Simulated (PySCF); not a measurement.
**Single-point calculation of CO**

CO, computed with PBE/def2-TZVPP, RKS, dispersion D4 (PySCF 2.14.0).

The geometry was optimised with PBE0-D4/def2-TZVP.

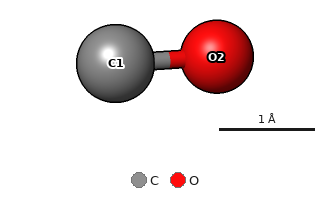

The structure as given in the input (ball-and-stick view, seen at a tilt; atoms are numbered from 1 in the order of the input).

### Summary

| quantity | value |
| --- | --- |
| outcome | converged |
| total energy | −113.234338 hartree |
| dispersion energy | −0.000390 hartree |
| basis functions | 62 |
| HOMO | −8.99 eV |
| LUMO | −1.89 eV |
| dipole moment | 0.25 D |
| hardware | 1 thread of Arm Neoverse V1, 24 GiB of memory available, shared host |
| wall time | 3.3 s |
| peak memory | 0.29 GiB |

### Input (job.py)
```python
from pyscf import gto, dft

system = gto.M(
    atom='''
C      0.924770    -0.250100     0.426026
O     -0.916020     0.212636    -0.524854
''',
    verbose=3,
    unit='bohr',
    max_memory=1860,
    basis='def2-tzvpp',
    charge=0,
)

mf = dft.RKS(system)
mf.xc = 'pbe'
mf.disp = 'd4'
mf.conv_tol = 1e-10
mf.grids.level = 5
mf.kernel()
if not mf.converged:
    mf = mf.newton().run(mf.mo_coeff, mf.mo_occ)

e_final = mf.e_tot
print('Final energy', e_final)
```

Launch command:
```bash
OMP_NUM_THREADS=1 python job.py
```

### Log
```
converged SCF energy = -113.234338186121
Final energy -113.23433818612057
```

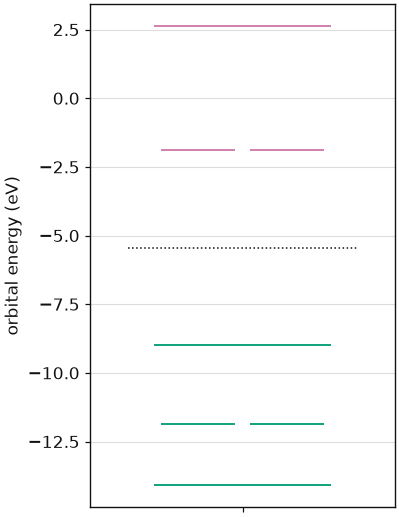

Orbital energies near the frontier; the dotted line parts filled from empty levels, and levels within 0.02 eV of each other stand side by side. Highest filled −8.99 eV, lowest empty −1.89 eV, 7.10 eV apart.
